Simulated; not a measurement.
# As (buckled honeycomb monolayer): band gap by G0W0 on PBEsol, part 2 of 2

Aim: the quasiparticle gap of As (buckled honeycomb monolayer), starting from PBEsol.

PBEsol, then G0W0 on it, plane waves, PAW. Known limits of the many-body steps: finite bands, screening cutoff and k mesh; no spin-orbit coupling in G0W0; screening cutoff under 40 eV in some runs; crude mesh.

So far. Step 3 (The PBEsol band structure): Over mesh and path the gap is 1.476 eV, from k = Γ to k = (0.300, 0.000, 0.000). The least direct gap found is 2.082 eV, at k = Γ. On the 6×6×1 mesh alone the same run gives 1.480 eV, so that mesh misses an edge of PBEsol: 1.480 − 1.476 = +0.004 eV. The program's warnings for this run: xc potential rough in thin density.

In doubt: masses and optical values from hybrid runs of this build are listed as unsure (in some of the runs), which bears on the screening that GW takes from such a start.

## (4) G0W0 on the 6×6×1 mesh

G0W0 replaces the xc potential by a self-energy built once from the orbitals of the start. Levels are corrected in the window of bands that the input names, at points of the mesh.

This step: G0W0 on PBEsol, plane waves, PAW; PAW set soft_1.

input.yaml reads:

```yaml
crystal:
  lattice:
    - [3.5443329079, 0.0, 0.0]
    - [-1.7721664539, 3.0694823377, 0.0]
    - [0.0, 0.0, 26.0]
  atoms:
    - { symbol: As, position: [0.3333333333, 0.6666666667, 0.4732851741] }
    - { symbol: As, position: [0.6666666667, 0.3333333333, 0.5267148259] }
  periodic: [true, true, false]
kpoints:
  mp_grid: { grid: [6, 6, 1] }
hamiltonian:
  xc: pbesol
  pseudopotentials: { kind: paw, paw: { folder: soft_1 }, xc_functional: pbe }
scf:
  occupations: { method: fixed }
  convergence: { dr2_threshold: 1.0e-10 }
gw:
  n_empty_bands: 548
  ecut_chi: 90.0
  qp_bands: [v2, c2]
  qp_kpoints: band_edges
  screening: { model: contour_deformation }
```

Launch:

```console
dft run input.yaml --threads 4 --pin off --max-ram 17510MiB --backend cpu --events-out ev --progress --plain --runs-dir out
```

Numbers of over 12 decimals in the logs are rounded to 6 here.

Output:

```text
[...]
Crystal: 2 atoms, lattice volume = 282.861 Å³
Basis set: ecut = 420 eV, 5469 PW (Γ)
Bands: 19, of which v1, the nominal top of the filled ones, is band 15 counted from 1 (14 counted from 0)
Symmetry: 12 space group operations
[...]
k-points: 7 of 36
[...]
SCF iter   8: F=-9625.833385 eV  HF=-9625.833385 eV  |F-HF|=1.02e-10  |Δ(HF+E_count)|=  3.06e-10  Δρ=1.35e-7  dr2=3.24e-11  ethr=1.00e-12  ⟨swp⟩=13.6  Hψ=833  notcnv=0
SCF 1 converged in 8 iterations: F = -9625.833385 eV  dr2 = 3.24e-11
[...]
G₀W₀ screening: q 1/7
[... further progress lines ...]
SCF converged after 8 iterations
Free energy (F): -9625.833385 eV
[...]
Internal energy: -9625.833385 eV  (E = F + TS)
E sigma→0 (E₀):  -9625.833385 eV
Fermi energy:    -5.283630 eV
[...]
--- Band table (eV; the first three rows and the last of 7) ---
  k-point 0: bands = [... 11 lower, -12.6499, -6.0557, -5.2836, -5.2836, -3.2011, -1.7437, -1.7437, -0.4671]
  k-point 1: bands = [... 11 lower, -12.5986, -7.6505, -5.9981, -5.8832, -3.0511, -1.0814, -1.0813, 0.0240]
  k-point 2: bands = [... 11 lower, -13.2922, -9.1974, -6.9286, -6.1755, -3.8040, -1.5289, -0.6991, 1.0814]
  k-point 6: bands = [... 11 lower, -15.4070, -9.9706, -7.4492, -7.4492, -3.5033, -0.7321, -0.7321, 2.7656]
--- G₀W₀: contour deformation, 7 samples at zero and on the imaginary axis and 2 off it, 36 q-points, 548 empty bands' worth ---
  eigenvalues of the whole cell's RPA ε∞ on this k-mesh (on a slab, of 1 + 4πα/V) = 1.1440, 3.9338, 3.9338; static W/v taken at q = 0 is 0.481962
  gw.qp_kpoints: band_edges: 7 of 7 stored k-points solved, in 1 pass; an edge of the gap read off the rows below is read off those points alone
    ik  band        ε_KS         Σx   Σc(E_QP)       V_xc       Z   E_QP_lin       E_QP  E_QP is
     0    14     -5.2836   -16.4578     0.7410   -15.2179  0.7331    -5.7891    -5.7824  root
     0    15     -5.2836   -16.4578     0.7410   -15.2179  0.7331    -5.7891    -5.7824  root
     0    16     -3.2011    -9.8956    -3.6557   -14.1911  0.7472    -2.5489    -2.5615  root
     0    17     -1.7437    -9.7799    -4.0518   -14.3917  0.7037    -1.1742    -1.1838  root
     1    14     -5.9981   -16.2700     0.9775   -14.7710  0.7270    -6.5280    -6.5196  root
     1    15     -5.8832   -14.0999     1.2919   -12.1198  0.7165    -6.5891    -6.5714  root
     1    16     -3.0511    -9.2108    -3.5463   -13.2882  0.7350    -2.5111    -2.5202  root
     1    17     -1.0813    -9.0194    -4.0519   -13.6022  0.7110    -0.5477    -0.5504  root
     2    14     -6.9286   -16.3361     1.3980   -14.3805  0.7148    -7.4979    -7.4862  root
     2    15     -6.1755   -15.3566     1.2753   -13.4788  0.7125    -6.7914    -6.7780  root
     2    16     -3.8040    -8.3034    -3.1863   -11.9082  0.7438    -3.3807    -3.3855  root
     2    17     -1.5289    -7.2148    -3.9619   -11.6004  0.7160    -1.0998    -1.1052  root
     3    14     -7.2829   -16.3916     1.5610   -14.2587  0.7112    -7.8660    -7.8548  root
     3    15     -7.0578   -15.1102     1.6042   -12.9037  0.6951    -7.6786    -7.6601  root
     3    16     -3.4185    -8.5491    -3.5007   -12.5132  0.7409    -2.9487    -2.9551  root
     3    17     -2.2890    -7.4459    -3.4994   -11.3213  0.7274    -1.9073    -1.9130  root
     4    14     -7.7098   -15.7704     1.5568   -13.6718  0.6995    -8.2560    -8.2515  root
     4    15     -5.8202   -15.0328     1.2284   -13.1642  0.7173    -6.4744    -6.4603  root
     4    16     -2.5647    -8.3504    -3.4607   -12.2514  0.7303    -2.1181    -2.1244  root
     4    17     -1.7967    -9.0256    -3.9786   -13.5393  0.7090    -1.2532    -1.2616  root
     5    14     -8.2406   -15.7114     2.1002   -13.0278  0.6884    -8.8439    -8.8241  root
     5    15     -6.6311   -15.5783     1.4719   -13.5053  0.7057    -7.2488    -7.2322  root
     5    16     -2.7354    -7.8907    -3.4666   -11.7818  0.7300    -2.3046    -2.3110  root
     5    17     -1.8135    -8.1038    -3.8662   -12.4306  0.7142    -1.3477    -1.3529  root
     6    14     -7.4492   -15.8656     1.8686   -13.4090  0.6878    -8.0589    -8.0372  root
     6    15     -7.4492   -15.8656     1.8686   -13.4090  0.6878    -8.0589    -8.0372  root
     6    16     -3.5033    -7.5574    -3.2972   -11.2726  0.7376    -3.0803    -3.0853  root
     6    17     -0.7321    -7.6822    -4.1788   -12.3189  0.6983    -0.2826    -0.2743  root
```

Elapsed: 3.6 min, on 4 threads of Arm Neoverse V1, shared host; peak memory 3.1 GiB; 14 min of CPU time.

This step gave:

```
bands summed                                    : 563
plane waves in the screening matrix             : 551
q-points in the mesh                            : 36
G0W0 gap over the corrected points              : 2.397 eV
k of the valence top                            : 0, 0, 0
k of the conduction bottom                      : 0, 0.3333, 0
starting gap on the mesh                        : 1.480 eV
Z at the valence top                            : 0.7331
Z at the conduction bottom                      : 0.7438
least direct G0W0 gap over the corrected points : 3.221 eV
```

Over all 7 irreducible mesh points the G0W0 gap is 2.397 eV, from k = Γ to k = (0.000, 0.333, 0.000). The PBEsol gap of this run on the mesh is 1.480 eV. The two states that bound the G0W0 gap lie that far apart at the start, so the correction of the gap is 2.397 − 1.480 = +0.917 eV.

Labels follow the order of the start: v1 is the top filled band, c1 the lowest empty one; levels that stay degenerate share a row, the window can cut a multiplet, doubted levels are not marked in this list, bands outside the window were not corrected, and the list may be a part of the corrected levels. Levels before and after the correction, in eV, zero at the valence-band top of each column:

```
           conduction bottom  valence top
Kohn-Sham               1.48         0.00
     G0W0               2.40         0.00
```

```
                    level  occupation  energy (eV)
Kohn-Sham         Γ v2-v1           2        0.000
Kohn-Sham            Γ c1           0        2.082
Kohn-Sham            Γ c2           0        3.540
Kohn-Sham  (0 0.333 0) v2           2       -1.645
Kohn-Sham  (0 0.333 0) v1           2       -0.892
Kohn-Sham  (0 0.333 0) c1           0        1.480
Kohn-Sham  (0 0.333 0) c2           0        3.755
     G0W0         Γ v2-v1           2        0.000
     G0W0            Γ c1           0        3.221
     G0W0            Γ c2           0        4.599
     G0W0  (0 0.333 0) v2           2       -1.704
     G0W0  (0 0.333 0) v1           2       -0.996
     G0W0  (0 0.333 0) c1           0        2.397
     G0W0  (0 0.333 0) c2           0        4.677
```

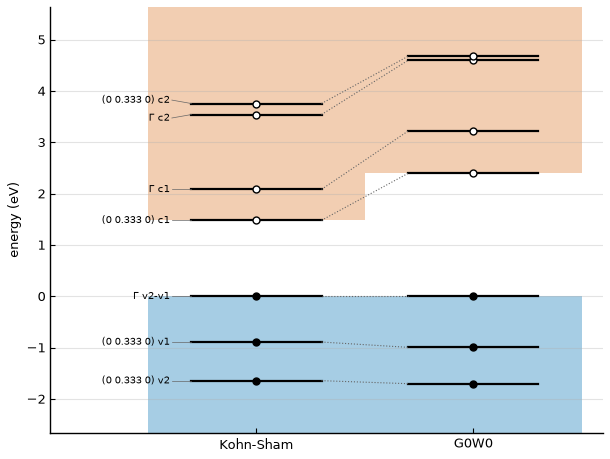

Levels before and after the correction. Shaded: valence and conduction bands. Filled marks are occupied levels, open marks empty ones.

The parts of the quasiparticle energy for the two states that bound the G0W0 gap, in eV on the run's own scale (QP = start + Σx + Σc − Vxc, with Σc at the quasiparticle energy):

```
             edge                      k  band   start       Σx      Σc      Vxc      Z      QP
      valence top                      Γ    14  −5.284  −16.458   0.741  −15.218  0.733  −5.782
conduction bottom  (0.000, 0.333, 0.000)    16  −3.804   −8.303  −3.186  −11.908  0.744  −3.385
```

## (5) Spin-orbit coupling in PBEsol

This run has two-component orbitals with spin-orbit coupling.

This step: DFT, PBEsol with spin-orbit coupling, plane waves, PAW; PAW set soft_1.

input.yaml reads:

```yaml
crystal:
  lattice:
    - [3.5443329079, 0.0, 0.0]
    - [-1.7721664539, 3.0694823377, 0.0]
    - [0.0, 0.0, 26.0]
  atoms:
    - { symbol: As, position: [0.3333333333, 0.6666666667, 0.4732851741] }
    - { symbol: As, position: [0.6666666667, 0.3333333333, 0.5267148259] }
  periodic: [true, true, false]
kpoints:
  mp_grid: { grid: [9, 9, 1] }
  band_path:
    path:
      - [0, 0, 0]
      - [0.5, 0, 0]
      - [0.3333333333333, 0.3333333333333, 0]
      - [0, 0, 0]
    npoints: 10
hamiltonian:
  xc: pbesol
  pseudopotentials: { kind: paw_fr, paw: { folder: soft_1 }, xc_functional: pbe }
scf:
  occupations: { method: fixed }
  n_extra_bands: 8
magnetization:
  noncollinear: true
  spin_orbit: true
output:
  eigenvalues: true
  forces: true
  stress: true
```

Output:

```text
[...]
non-collinear run that drives no moment, with spin-orbit: no starting moment large enough to seed its density (crystal.atoms[].spin), no starting occupations that ask for one, no magnetisation constraint and no magnetic field, so the semilocal B_xc is pinned to zero
Crystal: 2 atoms, lattice volume = 282.861 Å³
Basis set: ecut = 420 eV, 5469 PW (Γ), exchange–correlation on 48×48×360 points (8 copies of the dense FFT grid, shifted against one another)
Bands: 38, of which v1, the nominal top of the filled ones, is band 30 counted from 1 (29 counted from 0)
Symmetry: 12 space group operations + 12 with time reversal
[...]
k-points: 12 of 81
Projection manifold: j_resolved (fully-relativistic pseudo-atomic orbitals)
[...]
SCF iter   6: F=-9626.099412 eV  HF=-9626.099412 eV  |F-HF|=5.95e-8  |Δ(HF+E_count)|=   1.30e-6  Δρ=3.61e-6  dr2=8.46e-8  dr2_m=0.00e0 (ungated)  ethr=3.33e-10  |M|=0.00e0 ∫|m|=0.00e0 μB  |m|>n=0.0e0 m-floor=0.0e0 τ_xc=0.0e0  ⟨swp⟩=25.5  Hψ=2222  notcnv=0
SCF 1 converged in 6 iterations: F = -9626.099412 eV  dr2 = 8.46e-8
[...]
SCF converged after 6 iterations
Magnetization: |M| = 0.0000 μB,  M = (+0.0000, +0.0000, +0.0000) μB
Absolute magnetization: 0.0000 μB (∫|m|)
  site 0: m = (+0.0000, +0.0000, +0.0000) μB, |m| = 0.0000 μB  (R = 1.02 Å)
  site 1: m = (+0.0000, +0.0000, +0.0000) μB, |m| = 0.0000 μB  (R = 1.02 Å)
Free energy (F): -9626.099412 eV
[...]
Internal energy: -9626.099412 eV  (E = F + TS)
E sigma→0 (E₀):  -9626.099412 eV
Fermi energy:    -5.172975 eV
[...]
--- Forces (eV/Å), atoms counted from 1 ---
  atom   1  As    -0.00000000     0.00000000    -0.00038437
  atom   2  As     0.00000000     0.00000000     0.00038437
  max |Σ_I F_I| component: 4.34e-19 eV/Å
--- 2D stress c σ (N/m, compression-positive) ---
        0.015510      -0.000000       0.000000
       -0.000000       0.015510       0.000000
        0.000000       0.000000       0.000000
  P = ½ c Tr σ = 0.0155 N/m
--- Band table (eV; the first three rows and the last of 12) ---
  k-point 0: bands = [... 26 lower, -5.4001, -5.4001, -5.1730, -5.1730, -3.2235, -3.2235, -1.8772 (-1.8772°), -1.8772 (-1.8772°), ... 4 higher]
  k-point 1: bands = [... 26 lower, -5.9964, -5.9964, -5.6419, -5.6419, -2.6660, -2.6660, -1.6479 (-1.6479°), -1.6479 (-1.6479°), ... 4 higher]
  k-point 2: bands = [... 26 lower, -6.3839, -6.3839, -5.8308, -5.8308, -3.5046, -3.5046, -0.9391 (-0.9391°), -0.9391 (-0.9391°), ... 4 higher]
  k-point 11: bands = [... 26 lower, -7.5008, -7.5008, -7.4288, -7.4288, -3.5179, -3.5179, -0.7835, -0.7835, ... 4 higher]
  ° read free of the cell's end (the report's vacuum.weakly_bound_levels)
```

The job ended after 20 s (4 threads; peak memory 1.1 GiB).

This step gave:

```
filled bands                    : 30
gap                             : 1.351 eV
valence top at                  : Γ
conduction bottom at            : k = (0.300, 0.000, 0.000)
least direct gap                : 1.949 eV
cell height                     : 26.00 Å
thickness between outer atoms   : 1.389 Å
ionisation potential (top face) : 5.173 eV
electron affinity (top face)    : 3.822 eV
```

Over mesh and path the gap is 1.351 eV, from k = Γ to k = (0.300, 0.000, 0.000). The least direct gap found is 1.949 eV, at k = Γ. On the 9×9×1 mesh alone the same run gives 1.355 eV, so that mesh misses an edge of PBEsol+SOC: 1.355 − 1.351 = +0.004 eV. PBEsol+SOC against PBEsol: 1.351 − 1.476 = −0.125 eV. The runs also differ in mesh (6×6×1 and 9×9×1), so how much of this comes from spin-orbit coupling alone is not known.

## (6) Side by side

Each gap is the least one over the points named; times are wall times on shared hosts, not benchmarks. A G0W0 time includes the run's own self-consistent start. Rows marked * are further runs, not shown as steps, whose inputs differ from the G0W0 step on the same start in the columns given; solver thresholds can differ too.

```
       level   mesh       files, cutoff  bands summed, screening                            points  gap (eV)  valence top      conduction bottom  least direct gap (eV)     time
      PBEsol  6×6×1  soft_1 PAW, 420 eV                        -                     mesh and path     1.476            Γ  (0.300, 0.000, 0.000)                  2.082    2.1 s
  PBEsol+SOC  9×9×1  soft_1 PAW, 420 eV                        -                     mesh and path     1.351            Γ  (0.300, 0.000, 0.000)                  1.949     20 s
G0W0@PBEsol*  6×6×1  soft_1 PAW, 420 eV               105, 27 eV     all 7 irreducible mesh points     2.088            Γ  (0.000, 0.333, 0.000)                  3.014     13 s
G0W0@PBEsol*  6×6×1  soft_1 PAW, 420 eV               269, 54 eV     all 7 irreducible mesh points     2.247            Γ  (0.000, 0.333, 0.000)                  3.127     45 s
 G0W0@PBEsol  6×6×1  soft_1 PAW, 420 eV               563, 90 eV     all 7 irreducible mesh points     2.397            Γ  (0.000, 0.333, 0.000)                  3.221  3.6 min
G0W0@PBEsol*  6×6×1  soft_1 PAW, 420 eV             1022, 135 eV     all 7 irreducible mesh points     2.451            Γ  (0.000, 0.333, 0.000)                  3.227   17 min
G0W0@PBEsol*  9×9×1  soft_1 PAW, 420 eV               269, 54 eV  10 of 12 irreducible mesh points     2.329            Γ  (0.000, 0.333, 0.000)                  3.204  2.3 min
G0W0@PBEsol*  3×3×1  soft_1 PAW, 420 eV               269, 54 eV     all 3 irreducible mesh points     1.848            Γ  (0.000, 0.333, 0.000)                  2.739     10 s
```

## (7) Results

| Item | Value |
| --- | --- |
| PBEsol gap over mesh and path | 1.476 eV, from k = Γ to k = (0.300, 0.000, 0.000) |
| G0W0@PBEsol gap over all 7 irreducible mesh points | 2.397 eV, from k = Γ to k = (0.000, 0.333, 0.000) |
| PBEsol+SOC gap over mesh and path | 1.351 eV |
| estimated limit in bands and cutoff, on this mesh | 2.517 eV |
| GW settings | 6×6×1 mesh, 548 empty bands, screening to 90 eV, PAW set soft_1 files |
| known limits | finite bands, screening cutoff and k mesh; no spin-orbit coupling in G0W0; screening cutoff under 40 eV in some runs; crude mesh |

**Reading.** Over all 7 irreducible mesh points the G0W0 gap is 2.397 eV, from k = Γ to k = (0.000, 0.333, 0.000). The PBEsol gap of this run on the mesh is 1.480 eV. The two states that bound the G0W0 gap lie that far apart at the start, so the correction of the gap is 2.397 − 1.480 = +0.917 eV. The valence state moves by −5.782 − (−5.284) = −0.498 eV and the conduction state by −3.385 − (−3.804) = +0.419 eV, on the run's own scale; with 105 bands the edge states move by +0.181 and +0.790 eV, so the split between the edges depends on the bands and cutoff. Over mesh and path, PBEsol puts the conduction bottom at k = (0.300, 0.000, 0.000), where no G0W0 correction was computed. The G0W0 gap over the whole zone is therefore not known from this run; at its settings it can only be equal to or under the 2.397 eV found, and no correction is carried over from another point. For the start itself the gap is 1.476 eV over mesh and path and 1.480 eV on the mesh of the G0W0 run. From 105 bands and 27 eV to 1022 bands and 135 eV the gap moves by 2.451 − 2.088 = +0.363 eV (rung by rung 2.088, 2.247, 2.397, 2.451 eV); bands and screening cutoff rise together, so their parts are not told apart. A line in one over the bands through the two highest rungs gives 2.451 + (2.451 − 2.397) × 563 / (1022 − 563) = 2.517 eV, and through the pair below 2.397 + (2.397 − 2.247) × 269 / (563 − 269) = 2.534 eV. The two agree within 0.03 eV and the same two states bound the gap in each rung, so 2.517 eV is taken as an estimate of the limit on this mesh. With the 9×9×1 mesh in place of the 6×6×1 mesh and all else as in the G0W0@PBEsol row with 269 bands, the gap differs by 2.329 − 2.247 = +0.082 eV, and that of the start by 1.484 − 1.480 = +0.004 eV. With the 3×3×1 mesh in place of the 6×6×1 mesh and all else as in the G0W0@PBEsol row with 269 bands, the gap differs by 1.848 − 2.247 = −0.399 eV, and that of the start by 1.434 − 1.480 = −0.046 eV. G0W0 on other starts in this series, not shown as steps and not all at these settings: 2.698 eV on HSE06 (6×6×1, soft_1 PAW, 269 bands, 54 eV). PBEsol+SOC against PBEsol: 1.351 − 1.476 = −0.125 eV. The runs also differ in mesh (6×6×1 and 9×9×1), so how much of this comes from spin-orbit coupling alone is not known. What spin-orbit coupling does to the G0W0 levels was not computed, so no sum with the G0W0 gap is formed. The G0W0 runs are scalar-relativistic. G0W0 is shown with one set of atomic data (soft_1 PAW), so the error from the files is not known here. A screening cutoff under 40 eV is crude: G0W0@PBEsol with 105 bands at 27 eV. The 3×3×1 mesh is crude for this cell: the images of its supercell lie only 11 Å apart.

[Paths, hosts, dates, memory and timing lines, banners, echoed tables and standing remarks are left out of the program output.]

[Logs are printed without paths, hosts, clocks, repeated set-up lines and the standing remarks that a program may print on its own settings, such as how far it seeks lower states.]

[Runs of the session that timed out or met a known fault of the program may be left out.]

[Cells called generated may have been cut or substituted from an entry of the Crystallography Open Database or the Materials Project.]

[Hosts, paths, dates, database ids (printed as entryN), source tags and the programs' standing remarks are cut or masked in the printed files.]
